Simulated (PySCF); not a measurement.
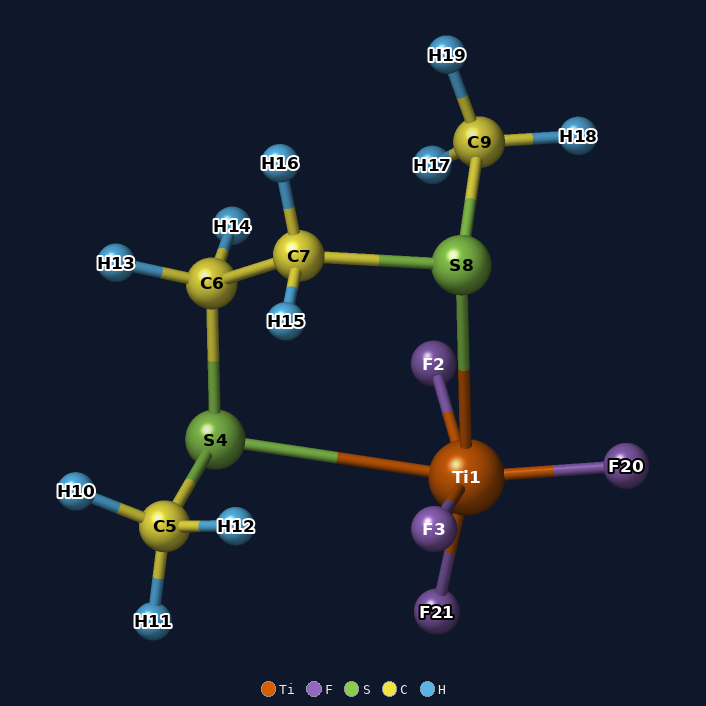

Charge 0, singlet. Computed geometry: PBE0-D3(BJ)/def2-SVP optimisation. No frequency run is at hand to confirm it as a minimum. Level of theory: delta-SCF UKS SCAN, pcX-2 on the ionised atom (unc-x2c-TZVPall on a metal), pcseg-1 elsewhere, spin-free X2C (PySCF 2.14.0).

Give the core-electron binding energies (to vacuum; p and d levels without spin–orbit splitting) of Ti1 2p, F2 1s, S4 1s, S4 2p, C5 1s, C6 1s, F20 1s.

| atom | level | binding energy (eV) |
| --- | --- | --- |
| Ti1 | 2p | 466.1 |
| F2 | 1s | 690.4 |
| S4 | 1s | 2477.7 |
| S4 | 2p | 170.3 |
| C5 | 1s | 291.6 |
| C6 | 1s | 292.0 |
| F20 | 1s | 690.8 |

Timing: the PySCF run behind this (21 atoms in its input) took 1.9 min of wall time on 2 threads of AMD EPYC 7B13, with a peak memory of 1.5 GiB. The host was shared with other jobs.
